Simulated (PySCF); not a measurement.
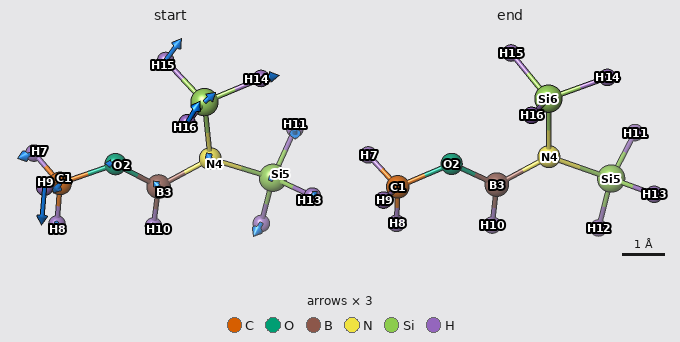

The structure of CH10BNOSi2 before (left) and after (right) a relaxation, at one scale. The blue arrows give the displacements, magnified 3 times.

Style: ball-and-stick. Shown from a free direction.

The start comes from GFN2-xTB.

Method: PBE0-D3(BJ)/def2-SVP geometry optimisation, gas phase in PySCF 2.14.0, density-fitted response routines. 

Question: What changed between the two?

Answer: H9 moves most after the best rigid fit: 0.32 Å. Largest moves by element: H 0.32 Å, Si 0.13 Å, C 0.11 Å, O 0.09 Å, N 0.07 Å, B 0.07 Å. Near-neighbour distances that change, for instance: O2–Si6 2.659 → 2.857 Å, B3–H10 1.179 → 1.214 Å, Si6–H14 1.466 → 1.496 Å, Si5–H11 1.466 → 1.495 Å. Bond angles that change, for instance: B3–N4–Si6 112.3° → 116.7°, H11–Si5–H13 110.6° → 107.8°, O2–B3–N4 114.0° → 116.8°. Over 9 geometry steps the energy falls by 3.16 kcal/mol.

The PBE0-D3(BJ)/def2-SVP geometry optimisation behind this (16 atoms in its input) took 99 s of wall time on one thread of AMD EPYC 7R43, with a peak memory of 0.63 GiB. The host was shared with other jobs, which can slow a run.
